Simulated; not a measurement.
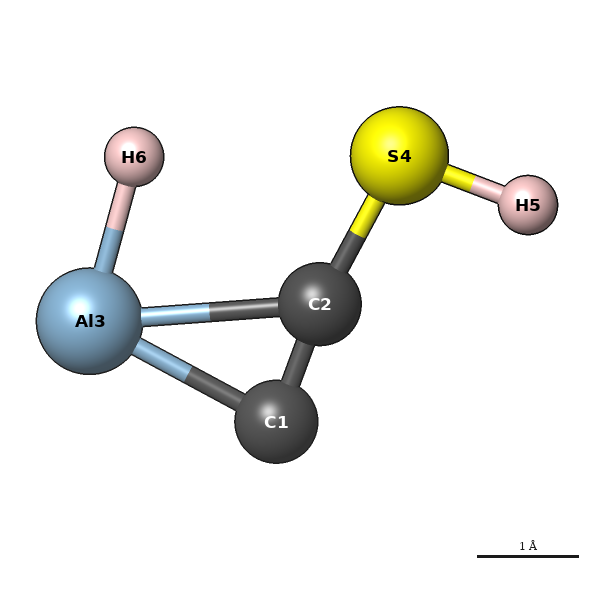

Charge −1, singlet. The computed structure is the end point of a PBE0-D4/def2-TZVPD optimisation. No frequency run is at hand to confirm it as a minimum.

Question: Describe the coordination of atom 4.

Answer: S4 has 2 neighbours (C2 at 1.69, H5 at 1.36 Å); the arrangement is bent.

Question: How are the neighbours of atom 2 arranged?

Answer: C2 has 3 neighbours (C1 at 1.26, Al3 at 2.30, S4 at 1.69 Å); the arrangement is T-shaped.

Question: What is the dihedral angle S4–C2–Al3–C1?

Answer: 180° in size, that is anti.

Run time: the PBE0-D4/def2-TZVPD run behind this (6 atoms in its input) took 18 s (wall time) on 2 threads of Intel Xeon 6975P-C. The host was shared with other jobs. The program was a development build.
